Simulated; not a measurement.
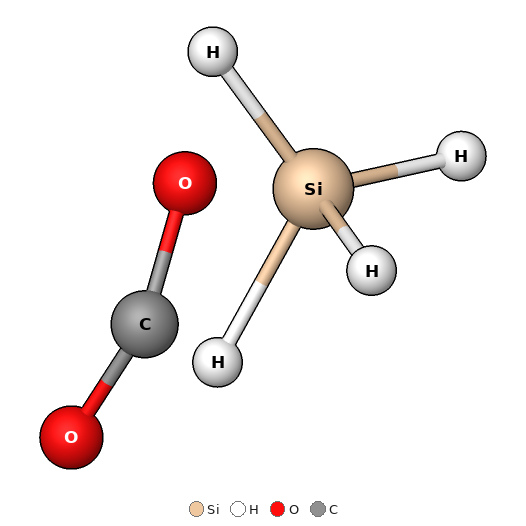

Sticks follow a distance rule. Harmonic vibrations computed with RKS PBE0-D4/def2-TZVP at a stationary point of the same level.

> Is this a minimum or a saddle point?

A first-order saddle point: one imaginary frequency, 655i cm⁻¹.

> How many vibrational modes are there, and where do they lie?

18 modes: 655i, 143, 275, 337, 466, 688, 701, 854, 878, 995, 1040, 1176, 1534, 1751, 2090, 2142, 2257, 2288 cm⁻¹.

Run time: the PBE0-D4/def2-TZVP vibrational analysis behind this (8 atoms in its input) took 93 s of wall time on 2 threads of Arm Neoverse V1. The host was shared, so the time is rough. The program was a development build.
